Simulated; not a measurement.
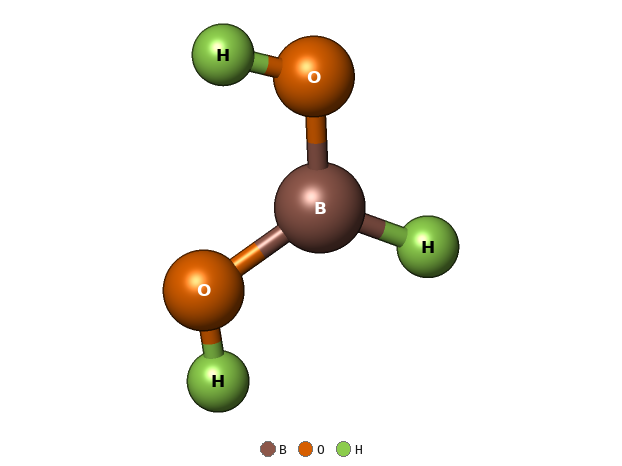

A ball-and-stick model of a molecule.

Which formula does it have?

Answer. BH3O2, 6 atoms: 1 boron, 3 hydrogen and 2 oxygen.

Give the symmetry (Schoenflies symbol).

Answer. Cs.

More results for the same structure follow; atom numbers are the same in all pictures, views and colours differ. Computed geometry: PBE0-D4/def2-TZVP optimisation.

**Electronic properties**

Method: RKS PBE0-D4/def2-TZVPP.

Computed properties:

- HOMO energy (Kohn–Sham orbital): −9.41 eV
- LUMO energy (Kohn–Sham orbital): 0.92 eV
- HOMO–LUMO gap: 10.33 eV

**Dipole moment**

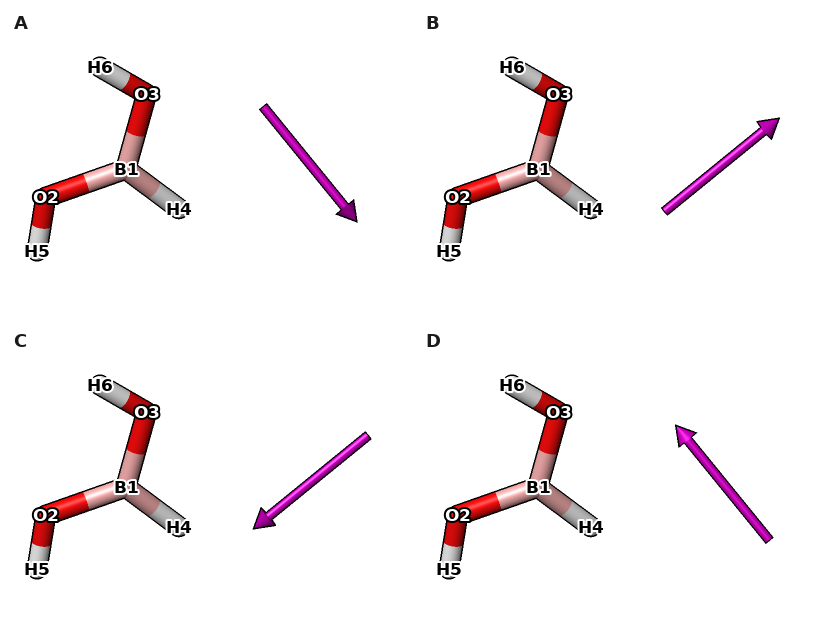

The same molecule four times, each with an arrow. Level of theory: RKS PBE0-D4/def2-TZVP.

Which arrow points along the dipole moment, from the negative to the positive end?

Answer. C. The dipole moment is 1.57 D; it points from the side of O3 to the side of H5 (the outermost atoms at the two ends).

**Charges**

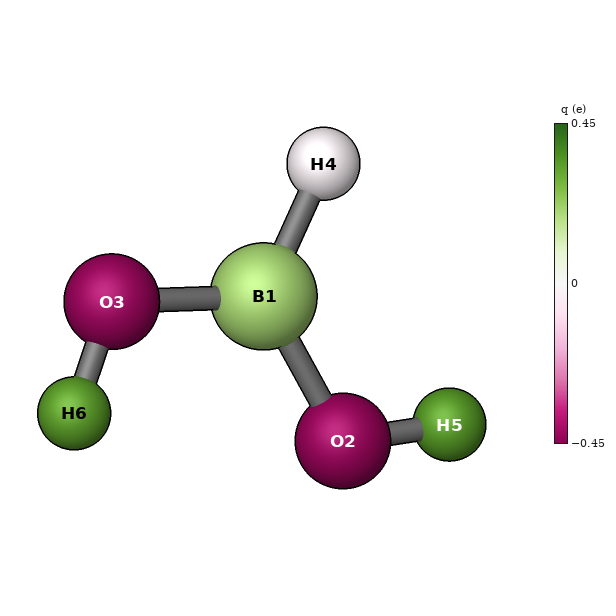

Atoms are coloured by their Mulliken charges. Method: RKS PBE0-D4/def2-TZVP.

List the Mulliken charges.

```csv
atom,value (e)
B1,0.20
O2,−0.42
O3,−0.42
H4,−0.02
H5,0.34
H6,0.33
```

**Vibrations**

Harmonic vibrations computed with RKS PBE0-D4/def2-TZVP at a stationary point of the same level.

List the wavenumbers.

Answer. 12 modes: 476, 531, 636, 927, 966, 1008, 1113, 1248, 1467, 2623, 3854, 3916 cm⁻¹.

Mulliken values depend strongly on the basis set and can even reverse the polarity of a bond.

Wall-clock times with 6 atoms in the input: PBE0-D4/def2-TZVPP, 0.6 s; PBE0-D4/def2-TZVP relaxation, 3.8 s; PBE0-D4/def2-TZVP vibrational analysis, 16 s. They ran on 4 threads (processor not recorded). The times give a sense of scale, and aren't a controlled comparison. The program was a development build.
